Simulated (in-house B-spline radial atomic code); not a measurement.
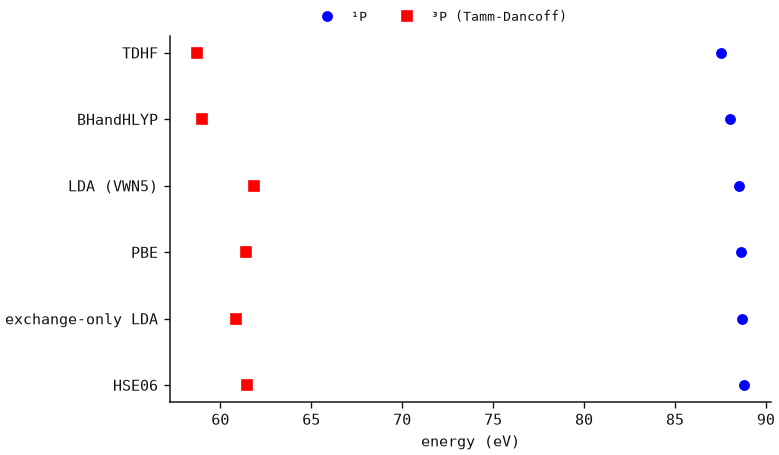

Rh³³⁺ (Z = 45), configuration [Ne] 3s2. All runs are linear response, non-relativistic, without spin-orbit coupling, computed with an in-house B-spline radial code. The plot shows the lowest ¹P (full response) and ³P (Tamm-Dancoff) excitations, 3s→3p, by BHandHLYP, HSE06, LDA (VWN5), PBE, TDHF and exchange-only LDA.

Q: How do the methods compare?

A: The ¹P energy runs from 87.5 eV (TDHF) to 88.8 eV (HSE06), the ³P energy from 58.7 eV (TDHF) to 61.8 eV (LDA (VWN5)). The gap between the two (full singlet less Tamm-Dancoff triplet) is smallest for LDA (VWN5) (26.7 eV) and largest for BHandHLYP (29.1 eV).

Timing: 6 timed runs behind this needed 0.2 to 0.5 s of wall time each (median 0.3 s), on one thread of Arm Neoverse N1. The hosts were shared with other jobs.
